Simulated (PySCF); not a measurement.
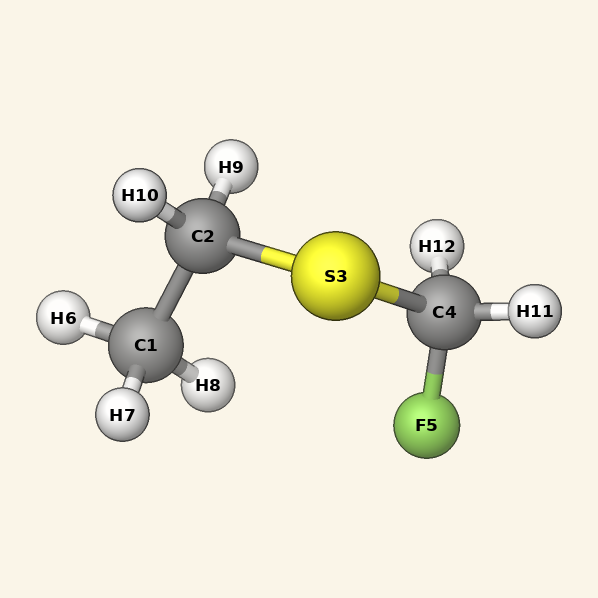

Computed geometry: GFN2-xTB optimisation. No frequency run is at hand to confirm it as a minimum. Properties computed with B3LYP/pcJ-1 indirect spin-spin coupling, non-relativistic, gas phase (PySCF 2.14.0). Isotopes: 13C, 19F, 1H, 33S.

Give the spin–spin coupling constants of these pairs, with the number of bonds between them: C4/F5, S3/F5, F5/H12, F5/H11, C2/F5.

```csv
pair,bonds apart,J (Hz)
"C4, F5",1,−285.2
"S3, F5",2,30.6
"F5, H12",2,61.0
"F5, H11",2,56.2
"C2, F5",3,−2.3
```

Density functionals are unreliable for couplings to fluorine, so those rows may be far off.

Cost: the B3LYP/pcJ-1 indirect spin-spin coupling run behind this (12 atoms in its input) needed 40 s of wall time on one thread (processor not recorded).
